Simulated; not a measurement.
## Run report: LuSe, phonon calculation (part 1 of 2)

- system: LuSe (Fm-3m, 2 atoms in the cell)
- method: DFT PBEsol, scalar-relativistic, plane waves, PAW

The run did not end well. It belongs to a series of runs on one base structure; here: electron-phonon coupling, resistivity and closed forms of Tc.

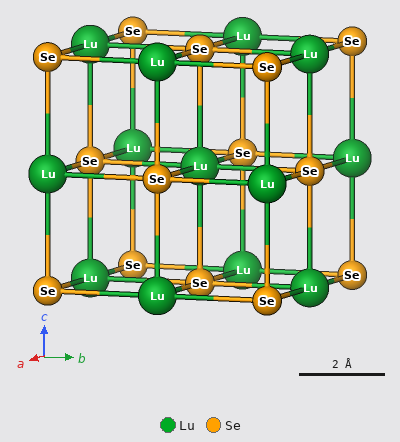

*The structure (ball-and-stick view of the cell 4 times as large as that of the calculation, set on its symmetry axes, seen slightly off an axis).*

Near neighbours in the crystal (not all of them lie inside the picture): Lu has 6 Se at 2.78 Å; Se has 6 Lu at 2.78 Å.

Input file
```yaml
crystal:
  lattice:
    - [0.0, 2.7754092222, 2.7754092222]
    - [2.7754092222, 0.0, 2.7754092222]
    - [2.7754092222, 2.7754092222, 0.0]
  atoms:
    - { symbol: Lu, position: [0.5, 0.5, 0.5] }
    - { symbol: Se, position: [0.0, 0.0, 0.0] }
basis:
  ecutwfc: 420
  ecutrho_ratio: 4
kpoints:
  mp_grid: { grid: [10, 10, 10] }
hamiltonian:
  xc: pbesol
scf:
  occupations: { method: methfessel_paxton, width: 0.2 }
output: {}
phonons:
  supercell: [2, 2, 2]
  qpath:
    path:
      - [[0.0, 0.0, 0.0], [0.5, 0.0, 0.5], [0.625, 0.25, 0.625]]
      - [[0.375, 0.375, 0.75], [0.0, 0.0, 0.0], [0.5, 0.5, 0.5], [0.5, 0.25, 0.75], [0.5, 0.0, 0.5]]
    npoints: 6
  electrical_resistivity: { mesh: [20, 20, 20], temperatures: [50, 100, 200, 300, 500] }
  superconductivity: { mesh: [20, 20, 20], eliashberg_equations: false }
```

Run on 8 threads of Arm Neoverse V1, 112 GiB of memory available, shared host.

Run as:
```bash
dft run input.yaml --threads 8 --pin off --max-ram 15360MiB --backend cpu --events-out ev --progress --plain --runs-dir out
```

What the program printed
```
Engine: dft, aarch64-unknown-linux-gnu
Pseudopotentials: kind: paw
Pseudopotential: Lu, paw, valence charge 25, recommended cutoff 420 eV (normal), Lu.paw
Pseudopotential: Se, paw, valence charge 16, recommended cutoff 420 eV (normal), Se.paw
Functional definition: PBEsol
  exchange = pbesol_x
  correlation = pbesol_c
Crystal: 16 atoms, lattice volume = 342.059 Å³
Basis set: ecut = 420 eV, 6735 PW (Γ), exchange–correlation on 108×108×108 points (8 copies of the dense FFT grid, shifted against one another)
Bands: 200, of which v1, the nominal top of the filled ones, is band 164 counted from 1 (163 counted from 0)
Symmetry: 384 space group operations
k-points: 10 of 125
Non-local potential: Lu, projectors of the file, l = 0: 3, l = 1: 2, l = 2: 2, l = 3: 3
Non-local potential: Se, projectors of the file, l = 0: 2, l = 1: 2, l = 2: 3, l = 3: 1
PAW form: soft (Blöchl's): semilocal exchange-correlation on the pseudo side does not see the compensation charge
PAW frozen core: Lu, regenerated for the run's functional, and the local potential with it (the file was generated under x = pbe(κ = 0.804, μ = 0.2195149727645171), c = pbe(β = 0.06672455060314922))
PAW frozen core: Se, regenerated for the run's functional, and the local potential with it (the file was generated under x = pbe(κ = 0.804, μ = 0.2195149727645171), c = pbe(β = 0.06672455060314922))
PAW one-centre angular grid: Lu, 590 points (default); XC on 64 Gauss nodes
PAW one-centre angular grid: Se, 590 points (default); XC on 64 Gauss nodes
Initial density: handed on by an earlier stage of this run
Initial wavefunctions: those handed on with the density
Functional: x = pbesol(κ = 0.804, μ = 0.12345679012345678), c = pbesol(β = 0.046)
SCF iter   1: F=—  HF=-160311.407212 eV  |F-HF|=—  |Δ(HF+E_count)|=         —  Δρ=6.32e-8  dr2=1.97e-11  ethr=1.00e-12  ⟨swp⟩=3.0  Hψ=4998  notcnv=0
preconditioner: auto → Kerker (q_TF=auto, 2.709 Å⁻¹)  [metal: Δε(μ)=0.075 eV  Ē_g=13.375 eV  σ=0.200 eV  W_gap=0.31  n_scr=112 (ndim 8)  ℏωp=30.6 eV  f_vac=0.000  D(μ)=8.14/eV (n_scr^D=58)]
SCF iter   2: F=-160311.407212 eV  HF=-160311.407212 eV  |F-HF|=2.91e-11  |Δ(HF+E_count)|=    0.00e0  S|Δr|=    0.00e0  Δρ=5.66e-8  dr2=1.52e-11  ethr=1.00e-12  ⟨swp⟩=5.2  Hψ=8456  notcnv=0
SCF 1 converged in 2 iterations: F = -160311.407212 eV  dr2 = 1.52e-11
  greatest PAW one-centre occupation: 1.000 electrons in one spin orbital (limit 2), on the Se atom at site 15 (counted from 0), in its partial waves of l = 2
phonons: the bands overlap, so this run is a metal and interpolates without the dipole-dipole term. If the crystal is really an insulator or semiconductor, its LO-TO splitting is missing
Symmetry: 8 space group operations
k-points: 18 of 125 (time reversal used)
iter 1 solved again at ethr=1.18e-8 eV; its pass at ethr=3.10e-3 eV (dr2=3.89e-5 eV) is discarded
SCF iter   1: F=—  HF=-160311.407394 eV  |F-HF|=—  |Δ(HF+E_count)|=         —  Δρ=1.09e-4  dr2=3.27e-5  ethr=1.18e-8  ⟨swp⟩=3.0  Hψ=14381  notcnv=0  defer=18
SCF iter   2: F=—  HF=-160311.407366 eV  |F-HF|=—  |Δ(HF+E_count)|=   2.81e-5  S|Δr|=    0.00e0  Δρ=5.69e-5  dr2=1.01e-5  ethr=9.97e-9  ⟨swp⟩=2.1  Hψ=5635  notcnv=0  defer=18
SCF iter   3: F=—  HF=-160311.407185 eV  |F-HF|=—  |Δ(HF+E_count)|=   1.80e-4  S|Δr|=    0.00e0  Δρ=9.96e-6  dr2=5.39e-7  ethr=3.09e-9  ⟨swp⟩=2.9  Hψ=7309  notcnv=0  defer=18
SCF iter   4: F=—  HF=-160311.407185 eV  |F-HF|=—  |Δ(HF+E_count)|=   1.53e-7  S|Δr|=    0.00e0  Δρ=7.16e-6  dr2=2.43e-7  ethr=1.64e-10  ⟨swp⟩=3.0  Hψ=8484  notcnv=0  defer=18
SCF iter   5: F=—  HF=-160311.407185 eV  |F-HF|=—  |Δ(HF+E_count)|=   7.65e-8  S|Δr|=    0.00e0  Δρ=3.29e-6  dr2=8.09e-8  ethr=7.41e-11  ⟨swp⟩=2.2  Hψ=5375  notcnv=0  defer=18
SCF iter   6: F=—  HF=-160311.407185 eV  |F-HF|=—  |Δ(HF+E_count)|=   2.14e-8  S|Δr|=    0.00e0  Δρ=7.24e-7  dr2=6.20e-9  ethr=2.47e-11  ⟨swp⟩=2.1  Hψ=5930  notcnv=0  defer=18
SCF iter   7: F=—  HF=-160311.407185 eV  |F-HF|=—  |Δ(HF+E_count)|=   1.75e-9  S|Δr|=    0.00e0  Δρ=2.61e-7  dr2=6.72e-10  ethr=1.89e-12  ⟨swp⟩=2.7  Hψ=6454  notcnv=0  defer=18
SCF iter   8: F=—  HF=-160311.407185 eV  |F-HF|=—  |Δ(HF+E_count)|=  2.33e-10  S|Δr|=    0.00e0  Δρ=8.02e-8  dr2=2.94e-11  ethr=1.00e-12  ⟨swp⟩=2.0  Hψ=4674  notcnv=0  defer=18
SCF iter   9: F=—  HF=-160311.407185 eV  |F-HF|=—  |Δ(HF+E_count)|=    0.00e0  S|Δr|=    0.00e0  Δρ=8.30e-8  dr2=2.31e-11  ethr=1.00e-12  ⟨swp⟩=8.7  Hψ=25522  notcnv=0
SCF iter  10: F=—  HF=-160311.407185 eV  |F-HF|=—  |Δ(HF+E_count)|=  5.82e-11  S|Δr|=    0.00e0  Δρ=2.99e-8  dr2=6.28e-12  ethr=1.00e-12  ⟨swp⟩=1.0  Hψ=3141  notcnv=0  defer=18
SCF iter  11: F=-160311.407185 eV  HF=-160311.407185 eV  |F-HF|=8.73e-11  |Δ(HF+E_count)|=  2.91e-11  S|Δr|=    0.00e0  Δρ=2.33e-8  dr2=1.85e-12  ethr=1.00e-12  ⟨swp⟩=7.6  Hψ=21377  notcnv=0
SCF 2 converged in 11 iterations: F = -160311.407185 eV  dr2 = 1.85e-12
  greatest PAW one-centre occupation: 1.000 electrons in one spin orbital (limit 2), on the Se atom at site 1 (counted from 0), in its partial waves of l = 2
iter 1 solved again at ethr=3.31e-8 eV; its pass at ethr=3.10e-3 eV (dr2=1.09e-4 eV) is discarded
SCF iter   1: F=—  HF=-160311.407428 eV  |F-HF|=—  |Δ(HF+E_count)|=         —  Δρ=1.31e-4  dr2=1.24e-4  ethr=3.31e-8  ⟨swp⟩=3.1  Hψ=14883  notcnv=0  defer=18
SCF iter   2: F=—  HF=-160311.407397 eV  |F-HF|=—  |Δ(HF+E_count)|=   3.12e-5  S|Δr|=    0.00e0  Δρ=6.95e-5  dr2=5.52e-5  ethr=3.31e-8  ⟨swp⟩=2.1  Hψ=4333  notcnv=0  defer=18
SCF iter   3: F=—  HF=-160311.407380 eV  |F-HF|=—  |Δ(HF+E_count)|=   1.70e-5  S|Δr|=    0.00e0  Δρ=4.81e-5  dr2=5.97e-6  ethr=1.68e-8  ⟨swp⟩=2.4  Hψ=5529  notcnv=0  defer=18
SCF iter   4: F=—  HF=-160311.407196 eV  |F-HF|=—  |Δ(HF+E_count)|=   1.84e-4  S|Δr|=    0.00e0  Δρ=3.42e-5  dr2=5.60e-6  ethr=1.82e-9  ⟨swp⟩=2.8  Hψ=7059  notcnv=0  defer=18
SCF iter   5: F=—  HF=-160311.407195 eV  |F-HF|=—  |Δ(HF+E_count)|=   1.12e-6  S|Δr|=    0.00e0  Δρ=1.36e-5  dr2=9.14e-7  ethr=1.71e-9  ⟨swp⟩=2.0  Hψ=5955  notcnv=0  defer=18
SCF iter   6: F=—  HF=-160311.407195 eV  |F-HF|=—  |Δ(HF+E_count)|=   2.14e-7  S|Δr|=    0.00e0  Δρ=4.54e-6  dr2=6.56e-8  ethr=2.79e-10  ⟨swp⟩=2.9  Hψ=7710  notcnv=0  defer=18
SCF iter   7: F=—  HF=-160311.407194 eV  |F-HF|=—  |Δ(HF+E_count)|=   2.49e-8  S|Δr|=    0.00e0  Δρ=2.42e-6  dr2=1.86e-8  ethr=2.00e-11  ⟨swp⟩=3.0  Hψ=8240  notcnv=0  defer=18
SCF iter   8: F=—  HF=-160311.407194 eV  |F-HF|=—  |Δ(HF+E_count)|=   1.11e-8  S|Δr|=    0.00e0  Δρ=5.93e-7  dr2=1.37e-9  ethr=5.67e-12  ⟨swp⟩=3.0  Hψ=7928  notcnv=0  defer=18
SCF iter   9: F=—  HF=-160311.407194 eV  |F-HF|=—  |Δ(HF+E_count)|=  2.04e-10  S|Δr|=    0.00e0  Δρ=1.87e-7  dr2=1.63e-10  ethr=1.00e-12  ⟨swp⟩=2.0  Hψ=5891  notcnv=0  defer=18
SCF iter  10: F=—  HF=-160311.407194 eV  |F-HF|=—  |Δ(HF+E_count)|=  2.91e-11  S|Δr|=    0.00e0  Δρ=7.08e-8  dr2=2.42e-11  ethr=1.00e-12  ⟨swp⟩=1.1  Hψ=3143  notcnv=0  defer=18
SCF iter  11: F=—  HF=-160311.407194 eV  |F-HF|=—  |Δ(HF+E_count)|=    0.00e0  S|Δr|=    0.00e0  Δρ=5.53e-8  dr2=8.88e-12  ethr=1.00e-12  ⟨swp⟩=8.9  Hψ=25472  notcnv=0
SCF iter  12: F=—  HF=-160311.407194 eV  |F-HF|=—  |Δ(HF+E_count)|=    0.00e0  S|Δr|=    0.00e0  Δρ=2.37e-8  dr2=1.76e-12  ethr=1.00e-12  ⟨swp⟩=7.6  Hψ=21064  notcnv=0
SCF iter  13: F=-160311.407194 eV  HF=-160311.407194 eV  |F-HF|=2.91e-11  |Δ(HF+E_count)|=    0.00e0  S|Δr|=    0.00e0  Δρ=6.86e-9  dr2=1.98e-13  ethr=1.00e-12  ⟨swp⟩=7.2  Hψ=20897  notcnv=0
SCF 3 converged in 13 iterations: F = -160311.407194 eV  dr2 = 1.98e-13
  greatest PAW one-centre occupation: 1.000 electrons in one spin orbital (limit 2), on the Se atom at site 7 (counted from 0), in its partial waves of l = 2
Crystal: 2 atoms, lattice volume = 42.757 Å³
Basis set: ecut = 420 eV, 869 PW (Γ), exchange–correlation on 54×54×54 points (8 copies of the dense FFT grid, shifted against one another)
Bands: 25, of which v1, the nominal top of the filled ones, is band 21 counted from 1 (20 counted from 0)
Symmetry: 48 space group operations
k-points: 47 of 1000
Initial density: superposition of atomic densities (neutral atoms: chi_scale 0, normalization atom), corrected by the library's trained network
Initial wavefunctions: pseudopotential atomic-orbital guess
SCF iter   1: F=—  HF=-20038.929928 eV  |F-HF|=—  |Δ(HF+E_count)|=         —  Δρ=2.52e-3  dr2=3.69e-3  ethr=1.77e-3  ⟨swp⟩=5.1  Hψ=5507  notcnv=0
preconditioner: auto → Kerker (q_TF=auto, 2.709 Å⁻¹)  [metal: Δε(μ)=0.069 eV  Ē_g=13.395 eV  σ=0.200 eV  W_gap=0.28  n_scr=14 (ndim 8)  ℏωp=30.6 eV  f_vac=0.000  D(μ)=1.01/eV (n_scr^D=8)]
SCF iter   2: F=—  HF=-20038.926120 eV  |F-HF|=—  |Δ(HF+E_count)|=   3.81e-3  S|Δr|=    0.00e0  Δρ=1.48e-3  dr2=1.24e-3  ethr=8.99e-6  ⟨swp⟩=3.0  Hψ=3043  notcnv=0
SCF iter   3: F=—  HF=-20038.925983 eV  |F-HF|=—  |Δ(HF+E_count)|=   1.37e-4  S|Δr|=    0.00e0  Δρ=6.31e-4  dr2=1.80e-4  ethr=3.02e-6  ⟨swp⟩=2.0  Hψ=1698  notcnv=0
SCF iter   4: F=—  HF=-20038.925933 eV  |F-HF|=—  |Δ(HF+E_count)|=   5.02e-5  S|Δr|=    0.00e0  Δρ=3.40e-4  dr2=5.21e-5  ethr=4.38e-7  ⟨swp⟩=3.0  Hψ=2381  notcnv=0
SCF iter   5: F=—  HF=-20038.925900 eV  |F-HF|=—  |Δ(HF+E_count)|=   3.24e-5  S|Δr|=    0.00e0  Δρ=1.22e-4  dr2=2.72e-6  ethr=1.27e-7  ⟨swp⟩=3.1  Hψ=2582  notcnv=0
SCF iter   6: F=—  HF=-20038.925902 eV  |F-HF|=—  |Δ(HF+E_count)|=   1.43e-6  S|Δr|=    0.00e0  Δρ=3.91e-5  dr2=2.53e-7  ethr=6.63e-9  ⟨swp⟩=2.5  Hψ=2272  notcnv=0
SCF iter   7: F=—  HF=-20038.925902 eV  |F-HF|=—  |Δ(HF+E_count)|=   2.23e-7  S|Δr|=    0.00e0  Δρ=5.93e-6  dr2=1.03e-8  ethr=6.17e-10  ⟨swp⟩=3.0  Hψ=2903  notcnv=0
SCF iter   8: F=—  HF=-20038.925902 eV  |F-HF|=—  |Δ(HF+E_count)|=   7.60e-9  S|Δr|=    0.00e0  Δρ=2.37e-6  dr2=2.13e-9  ethr=2.50e-11  ⟨swp⟩=3.0  Hψ=2347  notcnv=0
SCF iter   9: F=—  HF=-20038.925902 eV  |F-HF|=—  |Δ(HF+E_count)|=   1.34e-9  S|Δr|=    0.00e0  Δρ=1.34e-6  dr2=4.93e-10  ethr=5.20e-12  ⟨swp⟩=3.0  Hψ=2647  notcnv=0
SCF iter  10: F=-20038.925902 eV  HF=-20038.925902 eV  |F-HF|=7.28e-12  |Δ(HF+E_count)|=  1.53e-10  S|Δr|=    0.00e0  Δρ=1.74e-7  dr2=1.29e-11  ethr=1.00e-12  ⟨swp⟩=3.0  Hψ=5136  notcnv=0
SCF 4 converged in 10 iterations: F = -20038.925902 eV  dr2 = 1.29e-11
NSCF: frozen V_eff on 47 k-points
NSCF: frozen V_eff on 29 k-points
SCF converged after 2 iterations
Stability not checked: this state was not tested for a lower state beside it, because cold or Methfessel-Paxton smearing, or corrected tetrahedra, fill the levels in a way that the test cannot read (fill_not_monotonic; see scf.lower_state_search)
Free energy (F): -160311.407212 eV
Harris-Foulkes:  -160311.407212 eV  (|F-HF|=2.91e-11)
Internal energy: -160311.406421 eV  (E = F + TS)
E sigma→0 (E₀):  -160311.407014 eV
Entropy (-TS):   -0.000791 eV (-0.049 meV/atom)
Fermi energy:    16.350191 eV
--- Per-component energies (eV) ---
  E_band       = -2043.551118
  E_kinetic    = 4347.687945
  E_local      = -68152.076486  (includes V_loc(G=0)·N_el)
  E_nonlocal   = -92.619078
  E_hartree    = 30094.388950
  E_xc         = -2583.325804
  E_vxc        = -2878.316561  (∫ρ·V_xc dr)
  E_paw        = -72983.099104  (= ΣΔE_a)
  E_vpaw       = 4542.998756  (= ΣTr[D̂ρ^β])
  E_aug_tail   = -0.004543  (compensation charges beyond the density's cutoff)
  E_ewald      = -50959.963246
  E_core_change = 17.604945  (= ΣΔE_core)
  E_smearing   = -0.000791  (= −TS)
  E_closure    = -0.000000  (closes the sum)
  Σ components = -160311.407212   (vs F -160311.407212, Δ=0.00e0)
--- Forces (eV/Å), atoms counted from 1 ---
  atom   1  Lu     0.00000000    -0.00000000    -0.00000000
  atom   2  Se     0.00000000    -0.00000000    -0.00000000
  atom   3  Lu     0.00000000    -0.00000000     0.00000000
  atom   4  Se     0.00000000     0.00000000    -0.00000000
  atom   5  Lu     0.00000000    -0.00000000     0.00000000
  atom   6  Se     0.00000000    -0.00000000    -0.00000000
  atom   7  Lu     0.00000000    -0.00000000    -0.00000000
  atom   8  Se     0.00000000     0.00000000    -0.00000000
  atom   9  Lu     0.00000000    -0.00000000    -0.00000000
  atom  10  Se     0.00000000    -0.00000000     0.00000000
  atom  11  Lu     0.00000000    -0.00000000     0.00000000
  atom  12  Se     0.00000000    -0.00000000     0.00000000
  atom  13  Lu     0.00000000     0.00000000    -0.00000000
  atom  14  Se     0.00000000    -0.00000000     0.00000000
  atom  15  Lu     0.00000000    -0.00000000     0.00000000
  atom  16  Se     0.00000000    -0.00000000     0.00000000
  max |Σ_I F_I| component: 2.30e-27 eV/Å
--- Band table (eV; the first three rows and the last of 10) ---
```

The PBEsol phonon run behind this lasted 2.1 min of wall time on 8 threads of Arm Neoverse V1. The machine was shared with other jobs. The program was a development build.
